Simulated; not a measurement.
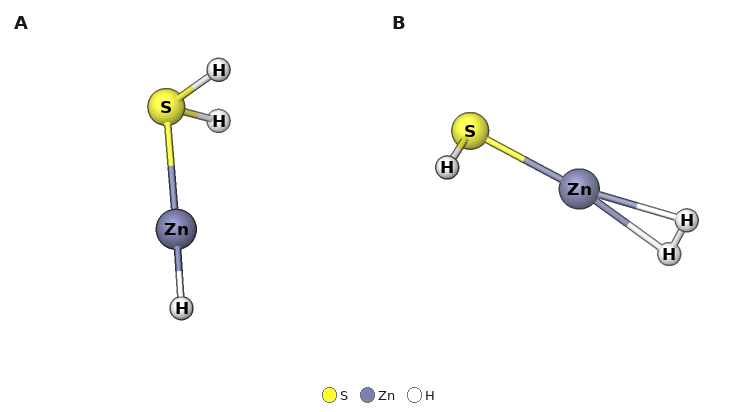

2 stationary structures of one formula. Charge +1, singlet. Geometries: PBE0-D4/def2-TZVP. Electronic energies: RHF-CCSD(T) (frozen core) with 3s3p of Cu, Zn/def2-TZVPP, without zero-point energy. No frequency run is at hand to confirm each as a minimum.

Which is lowest in energy, and by how much?

Answer. A is lowest; B lies 20.2 kcal/mol above it.

Give E(B) − E(A) in kcal/mol at these levels too: RHF-CCSD(T) (frozen core) with 3s3p of Cu, Zn/def2-TZVPP; ωB97M-V/def2-TZVPP; PBE0-D4/def2-TZVPP; r2SCAN-D4/def2-TZVPP; B3LYP-D4/def2-TZVPP; PBE-D4/def2-TZVPP.

```csv
level,E(B) − E(A) (kcal/mol)
"RHF-CCSD(T) (frozen core) with 3s3p of Cu, Zn/def2-TZVPP",+20.2
ωB97M-V/def2-TZVPP,+21.7
PBE0-D4/def2-TZVPP,+21.0
r2SCAN-D4/def2-TZVPP,+20.7
B3LYP-D4/def2-TZVPP,+20.9
PBE-D4/def2-TZVPP,+20.5
```

Time and hardware: 12 timed runs behind this (inputs of 5 atoms) took 1.3 to 19 s of wall time each (median 3.4 s), on 2 threads of Arm Neoverse V1. The hosts were shared, so the times are rough. The program was a development build.
